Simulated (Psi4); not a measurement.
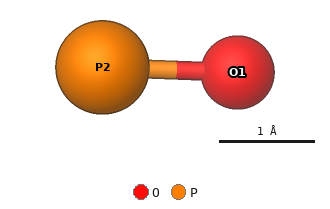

**Figure 1.** The structure (ball-and-stick view, seen at a tilt; atoms are numbered from 1 in the order of the input).

PO: excited-state calculation

The run: excited-state calculation of PO (Phosphorus monoxide), multiplicity 2. Method and program: TDA (PBE0)/def2-TZVPP, UKS, ddCOSMO solvent dichloromethane (Psi4 1.11).

The run did not end well. The geometry comes from this level: GFN2-xTB.

The input (op.in):
```
memory 1600 mb

molecule m {
  0 2
  O      0.000000     0.000000     0.000000
  P      0.000000     0.000000     1.455090
  units angstrom
  symmetry c1
}

set {
  basis              def2-TZVPP
  reference          uks
  scf_type           pk
  tdscf_states       4
  tdscf_tda          true
  damping_percentage 10
  basis_guess        STO-3G
  maxiter            60
  ddx                true
  ddx_model          cosmo
  ddx_solvent        dichloromethane
  ddx_radii_set      uff
}

energy('td-pbe0')
```

Launch command:
```bash
psi4 op.in op.out -n 1
```

Output:
```
Psi4 1.11 release

  PCM or DDX continuum solvation does not make use of molecular symmetry: further calculations in C1 point group.

  //>>>>>>>>>>>>>>>>>>>>>>>>>>>>>>>>>>>//
  //      Guess SCF, STO-3G Basis      //
  //<<<<<<<<<<<<<<<<<<<<<<<<<<<<<<<<<<<//

   => Loading Basis Set <=

    Name: STO-3G
    Role: ORBITAL
    Keyword: BASIS

         ---------------------------------------------------------
                           SCF Castup computation
         ---------------------------------------------------------
                                   SCF
                              UKS Reference
                        1 Threads,   1525 MiB Core
         ---------------------------------------------------------

  ==> Geometry <==

    Molecular point group: c1
    Full point group: C_inf_v

    Geometry (in Angstrom), charge = 0, multiplicity = 2:

       Center              X                  Y                   Z               Mass
    ------------   -----------------  -----------------  -----------------  -----------------
         O            0.000000000000     0.000000000000    -0.959567409422    15.994914619570
         P            0.000000000000     0.000000000000     0.495522590578    30.973761998420

  Running in c1 symmetry.

  Rotational constants: A = ************  B =      0.75483  C =      0.75483 [cm^-1]
  Rotational constants: A = ************  B =  22629.23788  C =  22629.23788 [MHz]
  Nuclear repulsion =   43.640781862565198

  Charge       = 0
  Multiplicity = 2
  Electrons    = 23
  Nalpha       = 12
  Nbeta        = 11

  ==> Algorithm <==

  SCF Algorithm Type is PK.
  DIIS enabled.
  MOM disabled.
  Fractional occupation disabled.
  Guess Type is SAD.
  Energy threshold   = 1.00e-06
  Density threshold  = 1.00e-06
  Integral threshold = 1.00e-12

  ==> Primary Basis <==

  Basis Set: STO-3G
    Blend: STO-3G
    Number of shells: 8
    Number of basis functions: 14
    Number of Cartesian functions: 14
    Spherical Harmonics?: true
    Max angular momentum: 1

  ==> DFT Potential <==

   => LibXC <=

    Version 7.1.2

   => Composite Functional: PBE0 <=

    PBE0 Hyb-GGA Exchange-Correlation Functional

    Deriv               =              1
    GGA                 =           TRUE
    Meta                =          FALSE

    Exchange Hybrid     =           TRUE
    MP2 Hybrid          =          FALSE

   => Exchange Functionals <=

    0.7500   Perdew, Burke & Ernzerhof

   => Exact (HF) Exchange <=

    0.2500               HF

   => Correlation Functionals <=

    1.0000   Perdew, Burke & Ernzerhof

   => LibXC Density Thresholds  <==

    XC_HYB_GGA_XC_PBEH:  1.00E-15

   => Molecular Quadrature <=

    Radial Scheme          =       TREUTLER
    Pruning Scheme         =           NONE
    Nuclear Scheme         =       TREUTLER

    Blocking Scheme        =         OCTREE
    BS radius alpha        =              1
    Pruning alpha          =              1
    Radial Points          =             75
    Spherical Points       =            302
    Total Points           =          40747
    Total Blocks           =            361
    Max Points             =            256
    Max Functions          =             14
    Weights Tolerance      =       1.00E-15

  ==> Integral Setup <==

  Using in-core PK algorithm.
   Calculation information:
      Number of atoms:                   2
      Number of AO shells:               8
      Number of primitives:             24
      Number of atomic orbitals:        14
      Number of basis functions:        14

      Integral cutoff                 1.00e-12
      Number of threads:                 1

  Performing in-core PK
  Using 11130 doubles for integral storage.
  We computed 630 shell quartets total.
  Whereas there are 666 unique shell quartets.

  ==> DiskJK: Disk-Based J/K Matrices <==

    J tasked:                  Yes
    K tasked:                  Yes
    wK tasked:                  No
    Memory [MiB]:             1129
    Schwarz Cutoff:          1E-12

  Cached 100.0% of DFT collocation blocks in 0.015 [GiB].

  Minimum eigenvalue in the overlap matrix is 3.1192664681E-01.
  Reciprocal condition number of the overlap matrix is 1.7639122646E-01.
    Using symmetric orthogonalization.

  ==> Pre-Iterations <==

  SCF Guess: Superposition of Atomic Densities via on-the-fly atomic UHF (no occupation information).

   -------------------------
    Irrep   Nso     Nmo
   -------------------------
     A         14      14
   -------------------------
    Total      14      14
   -------------------------

  ==> Iterations <==

                        Total Energy        Delta E     RMS |[F,P]|

AttributeError: 'psi4.core.UHF' object has no attribute 'ddx'

Printing out the relevant lines from the Psithon --> Python processed input file:
    core.set_global_option("MAXITER", 60)
    core.set_global_option("DDX", "true")
    core.set_global_option("DDX_MODEL", "cosmo")
    core.set_global_option("DDX_SOLVENT", "dichloromethane")
    core.set_global_option("DDX_RADII_SET", "uff")
--> energy('td-pbe0')

!------------------------------------------------!
!                                                !
!  'psi4.core.UHF' object has no attribute 'ddx' !
!                                                !
!------------------------------------------------!

    Psi4 run time: 0:00:00.53
```

Outcome:

- outcome: ended with an error
- hardware: 1 thread of Intel Xeon @ 2.50GHz (Skylake/Cascade Lake), 128 GiB of memory available, shared host
- wall time: 2.4 s
- peak memory: 0.17 GiB

Settings chosen away from the usual ones: damping_percentage set to 10; basis_guess set to STO-3G. The run ended with an error: “'psi4.core.UHF' object has no attribute 'ddx'”
